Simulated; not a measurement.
# Relaxation around Te on the As site in GaAs

Te on the As site in GaAs, a crystal with space group F4̄3m: charge state +1, in a supercell of 54 atoms. The atoms were relaxed with r²SCAN.

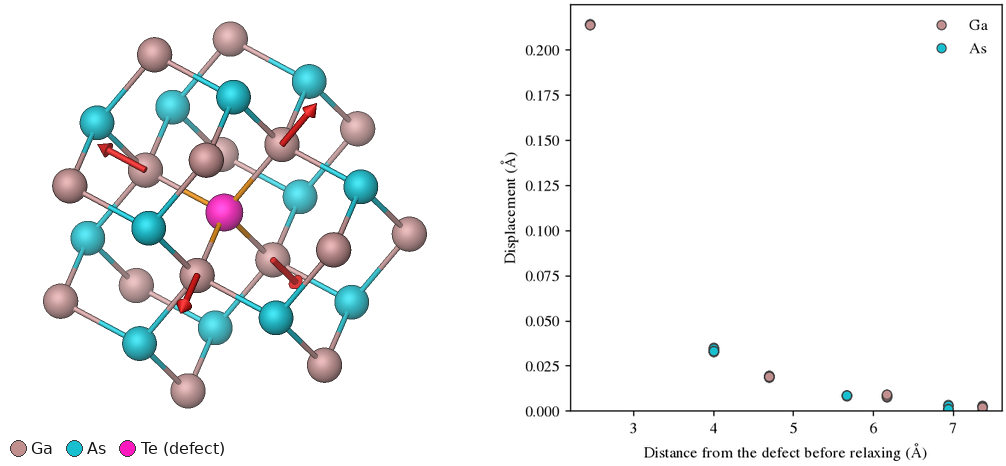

Left: the surroundings of the defect before relaxing, with arrows 7 times as long as the displacements. Right: how far each other atom moves.

The nearest neighbours of the Te atom are four Ga. Their distance from it grows from 2.45 to 2.67 Å on average. The largest displacement of another atom is 0.21 Å; beyond 6.0 Å, half the shortest distance between a defect and its periodic image, no atom moves by more than 0.01 Å.

The run (relaxation of atoms, r2SCAN, Ga27TeAs26, 54 atoms, charge +1, k-mesh 2×2×2, cutoff 500 eV) took 12 min on 4 threads of Arm Neoverse V2, shared host.
